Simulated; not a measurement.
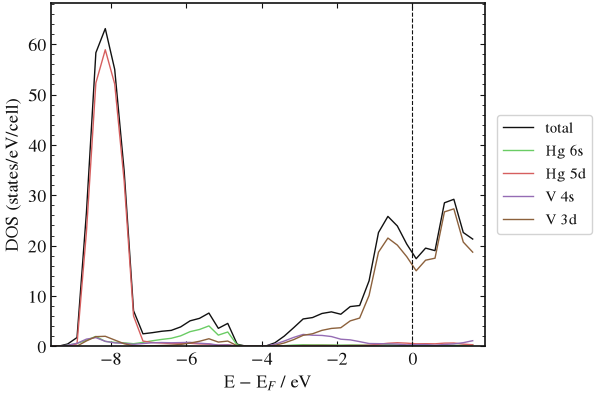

What does this figure show?

Density of states of V4Hg3, space group C2/m (No. 12), 14 atoms in the cell, a structure borrowed from another compound. DFT with r2SCAN, PAW plane waves, no spin polarisation, 9×4×3 k mesh, Fermi-Dirac smearing of 0.1 eV. Energies are counted from the Fermi level. The partial curves are projected on Löwdin-orthogonalised atomic shells.

It is a metal. The density of states at the Fermi level is about 19 per eV and cell (mean within 0.25 eV), or 1.3 per atom. By projected weight, the states within 0.3 eV of the Fermi level are V 3d almost alone. Over the range shown, the centre of the Hg 5d weight lies 7.8 eV below the Fermi level, and the shell is essentially full. The tallest peak in the window is at −8.2 eV; by projected weight it is Hg 5d almost alone.

The run has no spin polarisation, so a magnetic state may lie lower. The structure was built from a prototype or by substitution, so it need not be a known phase. The atoms aren't at rest in this cell (largest force 1.0 eV/Å), so the relaxed material can differ. Spin-orbit coupling is left out, which matters for Hg.

The run behind this (14 atoms in its input) needed 6.1 min (wall time) on one thread (processor not recorded). The program was a development build.
